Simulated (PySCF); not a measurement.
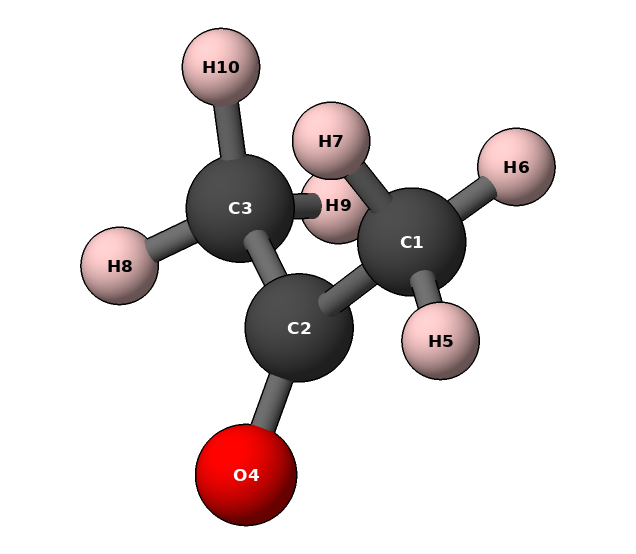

The questions are on isotropic NMR shieldings of the H atoms. Geometry: a frame of a GFN2-xTB molecular-dynamics simulation, not a minimum. Method: GIAO PBE0/pcSseg-1 NMR shielding, non-relativistic, gas phase (PySCF 2.14.0).

Give the isotropic NMR shieldings of the H atoms atom by atom.

```json
{"atom": "H5", "σ (ppm)": "30.06"}
{"atom": "H6", "σ (ppm)": "29.50"}
{"atom": "H7", "σ (ppm)": "29.70"}
{"atom": "H8", "σ (ppm)": "29.88"}
{"atom": "H9", "σ (ppm)": "29.87"}
{"atom": "H10", "σ (ppm)": "28.99"}
```

Timing: the PBE0/pcSseg-1 NMR shielding run behind this (10 atoms in its input) needed 11 s of wall time on one thread of Arm Neoverse N1, with a peak memory of 0.45 GiB. The host was shared with other jobs.
